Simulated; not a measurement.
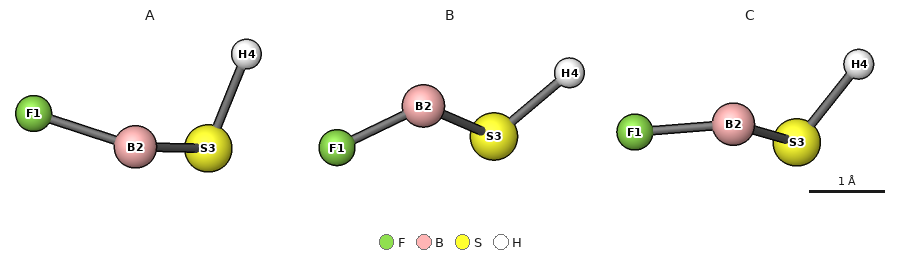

3 geometries from one relaxation of BHSF (multiplicity 2), in shuffled order. Style: ball-and-stick. Shown from a free direction.

The run was meant to prepare an end point of a later path (hydrogen shift) calculation, from a guessed geometry; whether the relaxed structure still is that end point isn't judged here.

These are results of UKS PBE/def2-SVP, not measurements. (collinear spin; force threshold 0.02 eV/Å; at most 50 steps)

### Put them in the order of the run, from the start to the converged end.

A, C, B. They are steps 0, 2, 7, at +0.826 eV, +0.216 eV relative to the last. The atom that moves furthest after the best rigid fit is B2 (0.59 Å). Largest moves by element: B 0.59 Å, F 0.47 Å, H 0.40 Å, S 0.25 Å. Near-neighbour distances that change, for instance: F1–B2 1.443 → 1.319 Å, B2–S3 1.911 → 1.806 Å, S3–H4 1.407 → 1.361 Å. Bond angles that change, for instance: B2–S3–H4 88.8° → 94.1°. Among other motions, groups turn about B2–S3 by about 85°. Over 7 geometry steps the energy falls by 0.826 eV. Largest force component: 3.7 eV/Å at the start, 0.0055 eV/Å at the end. The run took 11 s on 1 thread of Arm Neoverse V2, with other jobs on the host, peak memory 0.13 GiB.
